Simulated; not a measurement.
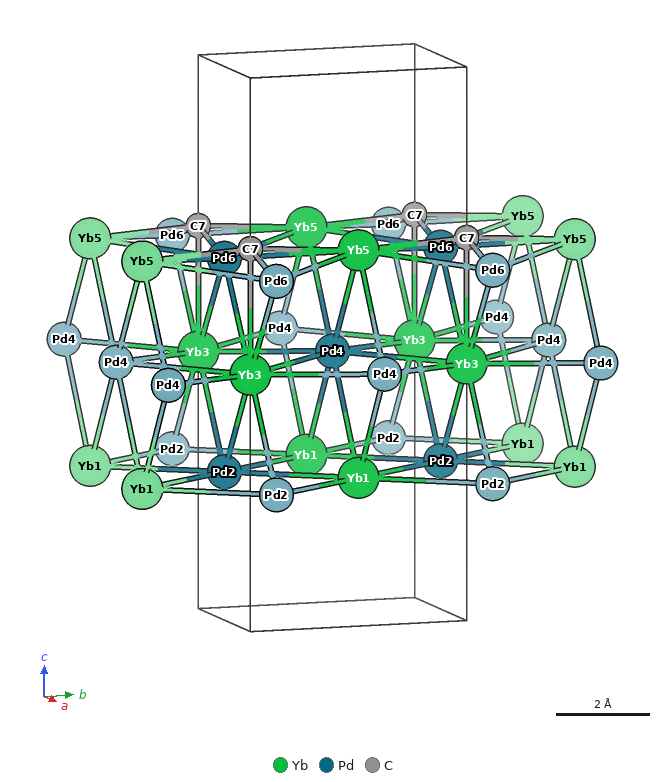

The structure as given in the input (ball-and-stick view of the cell of the calculation, with the vacuum cut short, seen slightly off an axis; neighbours outside the cell are drawn fainter; atoms are numbered from 1 in the order of the input).

Single-point calculation of Yb3Pd3C (part 1 of 2)

The run: single-point calculation of Yb3Pd3C (slab, 7 atoms in the cell). Method and program: DFT PBE, scalar-relativistic, plane waves, PAW, no spin polarisation.

It belongs to a series of runs on one base structure; here: C lifted by -0.30 A from its best place. Figures and captions count atoms from 1; the log counts them from 0 in places.

**Input**
```yaml
crystal:
  lattice:
    - [3.5036509129, 0.0, 0.0]
    - [0.0, 4.9549106389, 0.0]
    - [0.0, 0.0, 23.9549106389]
  atoms:
    - { symbol: Yb, position: [0.0, 0.5, 0.3548333002] }
    - { symbol: Pd, position: [0.5, 0.0, 0.3548333002] }
    - { symbol: Yb, position: [0.0, 0.0, 0.4544208463] }
    - { symbol: Pd, position: [0.5, 0.5, 0.4603215463] }
    - { symbol: Yb, position: [0.0, 0.5, 0.5632126299] }
    - { symbol: Pd, position: [0.5, 0.0, 0.5504445427] }
    - { symbol: C, position: [0.0, 1.0, 0.569731919] }
basis:
  ecutwfc: 420
kpoints:
  mp_grid: { grid: [8, 6, 1] }
hamiltonian:
  xc: pbe
scf:
  occupations: { method: gaussian, width: 0.1 }
output:
  forces: true
  eigenvalues: true
  write_density: true
  write_potential: true
  elf: true
  volumetric_format: npy
efield:
  axis: 3
  dipole_correction: true
  ramp_width: 0.04
```

Run on 4 threads of Intel Xeon (Sapphire Rapids), 16 GiB of memory available, shared host.

Launched with:
```bash
dft run input.yaml --threads 4 --pin off --max-ram 10240MiB --backend cpu --events-out ev --progress --plain --runs-dir out
```

**Output**
```
Engine: dft, x86_64-unknown-linux-gnu
Pseudopotentials: kind: paw
Pseudopotential: Yb, paw, valence charge 24, recommended cutoff 420 eV (normal), Yb.paw
Pseudopotential: Pd, paw, valence charge 18, recommended cutoff 420 eV (normal), Pd.paw
Pseudopotential: C, paw, valence charge 4, recommended cutoff 420 eV (normal), C.paw
Functional definition: PBE
  parameter kappa = 0.804
  parameter beta = 0.06672455060314922
  exchange = pbe_x(kappa = kappa, mu = beta*pi^2/3)
  correlation = pbe_c(beta = beta)
Crystal: 7 atoms, lattice volume = 415.864 Å³
Basis set: ecut = 420 eV, 8135 PW (Γ), exchange–correlation on 48×72×324 points (8 copies of the dense FFT grid, shifted against one another)
Bands: 78, of which v1, the nominal top of the filled ones, is band 65 counted from 1 (64 counted from 0)
Symmetry: 4 space group operations
Space group: Pmm2 (ITA 25), of the structure as read, at distance tolerance 7.5e-5 Å
k-points: 20 of 48
Non-local potential: Yb, projectors of the file, l = 0: 3, l = 1: 2, l = 2: 2, l = 3: 3
Non-local potential: Pd, projectors of the file, l = 0: 2, l = 1: 2, l = 2: 2, l = 3: 1
Non-local potential: C, projectors of the file, l = 0: 2, l = 1: 2, l = 2: 1
PAW form: soft (Blöchl's): semilocal exchange-correlation on the pseudo side does not see the compensation charge
PAW one-centre angular grid: Yb, 590 points (default); XC on 64 Gauss nodes
PAW one-centre angular grid: Pd, 590 points (default); XC on 64 Gauss nodes
PAW one-centre angular grid: C, 110 points (default); XC on 64 Gauss nodes
Initial density: superposition of atomic densities (neutral atoms: chi_scale 0, normalization atom), corrected by the library's trained network
Initial wavefunctions: pseudopotential atomic-orbital guess
Functional: x = pbe(κ = 0.804, μ = 0.2195149727645171), c = pbe(β = 0.06672455060314922)
SCF iter   1: F=—  HF=-62555.024146 eV  |F-HF|=—  |Δ(HF+E_count)|=         —  Δρ=1.69e-2  dr2=3.00e0  ethr=1.77e-3  p=0.016 e·Å  D=6.76e-3 V/Å  ΔV_dip=-0.16 eV  dr2_dipole=5.88e-1  V_vac-E_F(+/−)=3.23/3.39 eV  ⟨swp⟩=7.0  Hψ=6366  notcnv=0  defer=6
efield: sawtooth ramp at fractional position 0.9423 (placed from the atoms, in the widest stretch of the axis that holds none; the zero of the levels goes with the place), width 0.0400; the density the first Hamiltonian is built on has a dipole p = 0.016 e·Å; the dipole correction subtracts the counter field D = 6.76e-3 V/Å, which shifts the + side's vacuum level by -0.16 eV against the − side's; the planar-averaged density in the ramp window peaks in size at 2.7e-6 e/Å³
preconditioner: auto → LDOS  [metal: Δε(μ)=0.046 eV  Ē_g=8.371 eV  σ=0.100 eV  W_gap=0.25  n_scr=80 (ndim 8)  ℏωp=18.2 eV  f_vac=0.642  D(μ)=4.53/eV (n_scr^D=20)  β→1.0]
SCF iter   2: F=—  HF=-62563.231740 eV  |F-HF|=—  |Δ(HF+E_count)|=    8.21e0  Δρ=3.95e-1  dr2=9.85e2  ethr=1.77e-3  p=0.033 e·Å  D=1.44e-2 V/Å  ΔV_dip=-0.35 eV  dr2_dipole=1.13e2  V_vac-E_F(+/−)=1.29/1.63 eV  ⟨swp⟩=6.5  Hψ=3494  notcnv=0  defer=153  recentre
SCF iter   3: F=—  HF=-62555.015587 eV  |F-HF|=—  |Δ(HF+E_count)|=    8.22e0  Δρ=1.40e-2  dr2=2.42e0  ethr=1.77e-3  p=0.016 e·Å  D=6.86e-3 V/Å  ΔV_dip=-0.16 eV  dr2_dipole=5.45e-1  V_vac-E_F(+/−)=3.21/3.38 eV  ⟨swp⟩=3.0  Hψ=3737  notcnv=0  defer=28
SCF iter   4: F=—  HF=-62554.995648 eV  |F-HF|=—  |Δ(HF+E_count)|=   1.99e-2  Δρ=1.42e-2  dr2=2.19e0  ethr=1.77e-3  p=0.018 e·Å  D=7.84e-3 V/Å  ΔV_dip=-0.19 eV  dr2_dipole=4.58e-1  V_vac-E_F(+/−)=3.22/3.41 eV  ⟨swp⟩=1.1  Hψ=1803  notcnv=0  defer=29
SCF iter   5: F=—  HF=-62554.957963 eV  |F-HF|=—  |Δ(HF+E_count)|=   3.77e-2  Δρ=1.17e-2  dr2=1.47e0  ethr=1.68e-3  p=0.020 e·Å  D=8.52e-3 V/Å  ΔV_dip=-0.20 eV  dr2_dipole=3.09e-1  V_vac-E_F(+/−)=3.18/3.38 eV  ⟨swp⟩=1.4  Hψ=1690  notcnv=0  defer=33
SCF iter   6: F=—  HF=-62554.938518 eV  |F-HF|=—  |Δ(HF+E_count)|=   1.94e-2  Δρ=1.21e-2  dr2=1.05e0  ethr=1.13e-3  p=0.024 e·Å  D=1.06e-2 V/Å  ΔV_dip=-0.25 eV  dr2_dipole=1.45e-1  V_vac-E_F(+/−)=3.18/3.44 eV  ⟨swp⟩=1.5  Hψ=1679  notcnv=0  defer=39
SCF iter   7: F=—  HF=-62554.935418 eV  |F-HF|=—  |Δ(HF+E_count)|=   3.10e-3  Δρ=1.14e-2  dr2=9.15e-1  ethr=8.09e-4  p=0.025 e·Å  D=1.11e-2 V/Å  ΔV_dip=-0.27 eV  dr2_dipole=1.27e-1  V_vac-E_F(+/−)=3.20/3.46 eV  ⟨swp⟩=1.2  Hψ=1635  notcnv=0  defer=71
SCF iter   8: F=—  HF=-62554.918078 eV  |F-HF|=—  |Δ(HF+E_count)|=   1.73e-2  Δρ=9.89e-3  dr2=6.74e-1  ethr=7.04e-4  p=0.027 e·Å  D=1.17e-2 V/Å  ΔV_dip=-0.28 eV  dr2_dipole=9.01e-2  V_vac-E_F(+/−)=3.20/3.48 eV  ⟨swp⟩=1.1  Hψ=1452  notcnv=0  defer=71
SCF iter   9: F=—  HF=-62554.894423 eV  |F-HF|=—  |Δ(HF+E_count)|=   2.37e-2  Δρ=5.95e-3  dr2=2.81e-1  ethr=5.18e-4  p=0.028 e·Å  D=1.22e-2 V/Å  ΔV_dip=-0.29 eV  dr2_dipole=4.48e-2  V_vac-E_F(+/−)=3.19/3.48 eV  ⟨swp⟩=1.1  Hψ=1519  notcnv=0  defer=79
SCF iter  10: F=—  HF=-62554.887779 eV  |F-HF|=—  |Δ(HF+E_count)|=   6.64e-3  Δρ=3.07e-3  dr2=4.68e-2  ethr=2.16e-4  p=0.029 e·Å  D=1.27e-2 V/Å  ΔV_dip=-0.31 eV  dr2_dipole=2.09e-3  V_vac-E_F(+/−)=3.16/3.47 eV  ⟨swp⟩=1.2  Hψ=1679  notcnv=0  defer=97
SCF iter  11: F=—  HF=-62554.890310 eV  |F-HF|=—  |Δ(HF+E_count)|=   2.53e-3  Δρ=5.31e-3  dr2=2.31e-1  ethr=3.60e-5  p=0.029 e·Å  D=1.25e-2 V/Å  ΔV_dip=-0.30 eV  dr2_dipole=3.74e-2  V_vac-E_F(+/−)=3.18/3.47 eV  ⟨swp⟩=1.9  Hψ=2063  notcnv=0  defer=99  recentre
SCF iter  12: F=—  HF=-62554.886851 eV  |F-HF|=—  |Δ(HF+E_count)|=   3.46e-3  Δρ=4.25e-3  dr2=1.13e-1  ethr=3.60e-5  p=0.030 e·Å  D=1.31e-2 V/Å  ΔV_dip=-0.31 eV  dr2_dipole=1.12e-2  V_vac-E_F(+/−)=3.14/3.46 eV  ⟨swp⟩=1.4  Hψ=1594  notcnv=0  defer=99
SCF iter  13: F=—  HF=-62554.886622 eV  |F-HF|=—  |Δ(HF+E_count)|=   2.30e-4  Δρ=2.78e-3  dr2=5.57e-2  ethr=3.60e-5  p=0.030 e·Å  D=1.30e-2 V/Å  ΔV_dip=-0.31 eV  dr2_dipole=7.35e-3  V_vac-E_F(+/−)=3.15/3.46 eV  ⟨swp⟩=1.1  Hψ=1491  notcnv=0  defer=96
SCF iter  14: F=—  HF=-62554.885806 eV  |F-HF|=—  |Δ(HF+E_count)|=   8.16e-4  Δρ=4.42e-4  dr2=1.35e-3  ethr=3.60e-5  p=0.030 e·Å  D=1.32e-2 V/Å  ΔV_dip=-0.32 eV  dr2_dipole=5.44e-5  V_vac-E_F(+/−)=3.14/3.45 eV  ⟨swp⟩=1.1  Hψ=1534  notcnv=0  defer=98
SCF iter  15: F=—  HF=-62554.885879 eV  |F-HF|=—  |Δ(HF+E_count)|=   7.34e-5  Δρ=9.52e-4  dr2=6.53e-3  ethr=1.04e-6  p=0.030 e·Å  D=1.32e-2 V/Å  ΔV_dip=-0.32 eV  dr2_dipole=7.83e-4  V_vac-E_F(+/−)=3.12/3.44 eV  ⟨swp⟩=1.7  Hψ=1590  notcnv=0  defer=98
SCF iter  16: F=—  HF=-62554.885893 eV  |F-HF|=—  |Δ(HF+E_count)|=   1.45e-5  Δρ=7.89e-4  dr2=4.03e-3  ethr=1.04e-6  p=0.030 e·Å  D=1.32e-2 V/Å  ΔV_dip=-0.32 eV  dr2_dipole=3.55e-4  V_vac-E_F(+/−)=3.12/3.43 eV  ⟨swp⟩=1.0  Hψ=1464  notcnv=0  defer=98
SCF iter  17: F=—  HF=-62554.885866 eV  |F-HF|=—  |Δ(HF+E_count)|=   2.72e-5  Δρ=3.00e-4  dr2=5.90e-4  ethr=1.04e-6  p=0.031 e·Å  D=1.33e-2 V/Å  ΔV_dip=-0.32 eV  dr2_dipole=4.71e-5  V_vac-E_F(+/−)=3.11/3.43 eV  ⟨swp⟩=1.0  Hψ=1448  notcnv=0  defer=98
SCF iter  18: F=—  HF=-62554.885872 eV  |F-HF|=—  |Δ(HF+E_count)|=   5.66e-6  Δρ=2.65e-4  dr2=4.24e-4  ethr=4.54e-7  p=0.031 e·Å  D=1.33e-2 V/Å  ΔV_dip=-0.32 eV  dr2_dipole=4.28e-5  V_vac-E_F(+/−)=3.11/3.43 eV  ⟨swp⟩=1.2  Hψ=1502  notcnv=0  defer=98
SCF iter  19: F=—  HF=-62554.885868 eV  |F-HF|=—  |Δ(HF+E_count)|=   3.83e-6  Δρ=2.69e-4  dr2=4.29e-4  ethr=3.26e-7  p=0.031 e·Å  D=1.34e-2 V/Å  ΔV_dip=-0.32 eV  dr2_dipole=3.83e-5  V_vac-E_F(+/−)=3.11/3.43 eV  ⟨swp⟩=1.1  Hψ=1471  notcnv=0  defer=98
SCF iter  20: F=—  HF=-62554.885866 eV  |F-HF|=—  |Δ(HF+E_count)|=   1.83e-6  Δρ=6.46e-5  dr2=2.16e-5  ethr=3.26e-7  p=0.031 e·Å  D=1.34e-2 V/Å  ΔV_dip=-0.32 eV  dr2_dipole=6.66e-7  V_vac-E_F(+/−)=3.11/3.43 eV  ⟨swp⟩=1.1  Hψ=1451  notcnv=0  defer=98
SCF iter  21: F=—  HF=-62554.886188 eV  |F-HF|=—  |Δ(HF+E_count)|=   3.22e-4  Δρ=7.06e-5  dr2=2.86e-5  ethr=1.66e-8  p=0.031 e·Å  D=1.34e-2 V/Å  ΔV_dip=-0.32 eV  dr2_dipole=1.75e-6  V_vac-E_F(+/−)=3.11/3.43 eV  ⟨swp⟩=1.7  Hψ=1591  notcnv=0  defer=98
SCF iter  22: F=—  HF=-62554.886188 eV  |F-HF|=—  |Δ(HF+E_count)|=   4.44e-7  Δρ=2.53e-5  dr2=3.22e-6  ethr=1.66e-8  p=0.031 e·Å  D=1.35e-2 V/Å  ΔV_dip=-0.32 eV  dr2_dipole=3.64e-8  V_vac-E_F(+/−)=3.11/3.43 eV  ⟨swp⟩=1.1  Hψ=1461  notcnv=0  defer=98
SCF iter  23: F=—  HF=-62554.886189 eV  |F-HF|=—  |Δ(HF+E_count)|=   3.21e-7  Δρ=1.76e-5  dr2=1.62e-6  ethr=2.48e-9  p=0.031 e·Å  D=1.35e-2 V/Å  ΔV_dip=-0.32 eV  dr2_dipole=3.27e-8  V_vac-E_F(+/−)=3.11/3.43 eV  ⟨swp⟩=1.4  Hψ=1492  notcnv=0  defer=98
SCF iter  24: F=—  HF=-62554.886189 eV  |F-HF|=—  |Δ(HF+E_count)|=   4.09e-7  Δρ=1.08e-5  dr2=7.24e-7  ethr=1.25e-9  p=0.031 e·Å  D=1.35e-2 V/Å  ΔV_dip=-0.32 eV  dr2_dipole=8.53e-8  V_vac-E_F(+/−)=3.11/3.43 eV  ⟨swp⟩=1.1  Hψ=1452  notcnv=0  defer=98
SCF iter  25: F=—  HF=-62554.886189 eV  |F-HF|=—  |Δ(HF+E_count)|=   1.86e-7  Δρ=9.83e-6  dr2=4.77e-7  ethr=5.57e-10  p=0.031 e·Å  D=1.35e-2 V/Å  ΔV_dip=-0.32 eV  dr2_dipole=5.69e-9  V_vac-E_F(+/−)=3.10/3.43 eV  ⟨swp⟩=1.3  Hψ=1454  notcnv=0  defer=98
SCF iter  26: F=-62554.886189 eV  HF=-62554.886189 eV  |F-HF|=5.22e-8  |Δ(HF+E_count)|=   1.65e-8  Δρ=2.32e-6  dr2=2.82e-8  ethr=7.69e-11  p=0.031 e·Å  D=1.35e-2 V/Å  ΔV_dip=-0.32 eV  dr2_dipole=4.63e-10  V_vac-E_F(+/−)=3.10/3.43 eV  ⟨swp⟩=17.2  Hψ=13432  notcnv=0
SCF 1 converged in 26 iterations: F = -62554.886189 eV  dr2 = 2.82e-8
  greatest PAW one-centre occupation: 0.999 electrons in one spin orbital (limit 2), on the Pd atom at site 1 (counted from 0), in its partial waves of l = 0
```

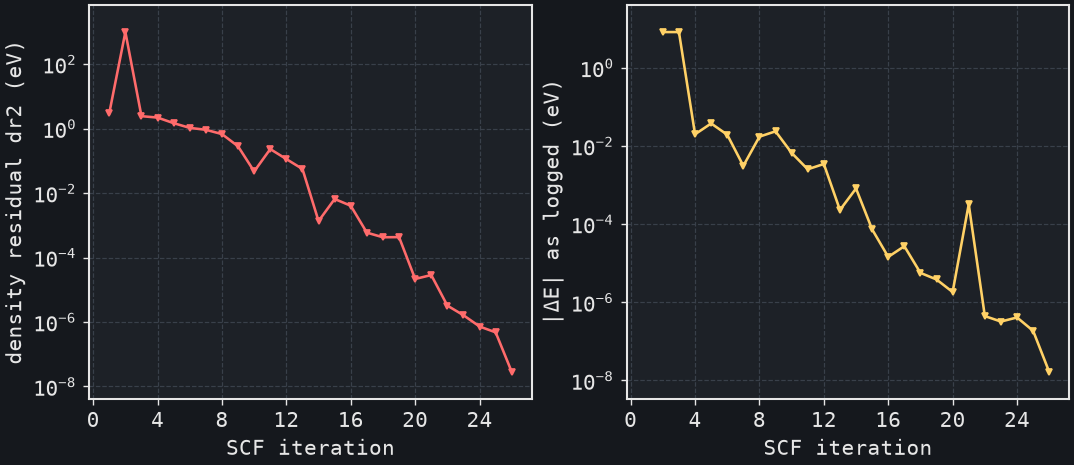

Convergence of the self-consistent field: density residual dr2 and size of the energy change against the SCF iteration. The residual falls unevenly and jumps up by a factor of two or more 3 times on the way down.

Run time: the PBE single point behind this (7 atoms in its input) needed 33 s on 4 threads of Intel Xeon Platinum 8488C (Sapphire Rapids). The machine was shared with other jobs. The program was a development build.
